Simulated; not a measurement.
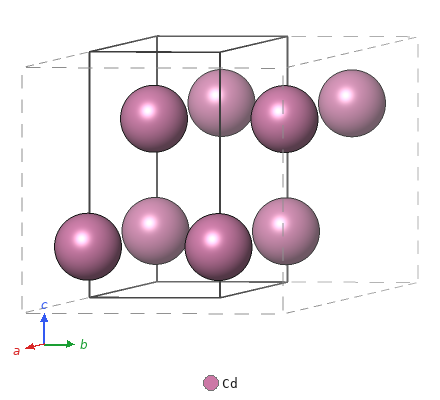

Cd (P6_3/mmc, No. 194): the end point of a relaxation at fixed volume with the program, DFT r2SCAN, scalar-relativistic, plane waves, PAW.

```
CELL_PARAMETERS angstrom
3.00487 0.00000 0.00000
-1.50243 2.60229 0.00000
0.00000 0.00000 5.71254
ATOMIC_POSITIONS crystal
Cd 0.33333 0.66667 0.75000
Cd 0.66667 0.33333 0.25000
```

What will a HAADF-like image along [100] show? The image is simulated as a sum over atoms of Z^1.7, blurred by a 1.30 Å probe (no channelling). The display is stretched by a gamma of 0.8; percentages refer to the linear signal. The speckle of an amorphous layer was added.

The columns repeat on a rectangular net of 2.60 × 5.71 Å (plane group p2mg). All columns are alike (Cd). The shortest distance between visible columns is 2.60 Å in projection. Along the beam the structure repeats every 3.00 Å (by the cell; the image doesn't show it).

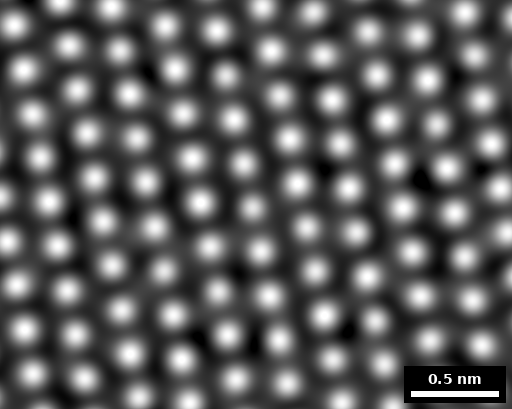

The simulated image.

Timing: a run of the r2SCAN fixed-volume relaxation behind this (2 atoms in its input) needed 51 s of wall time on 2 threads (processor not recorded). The program was a development build.
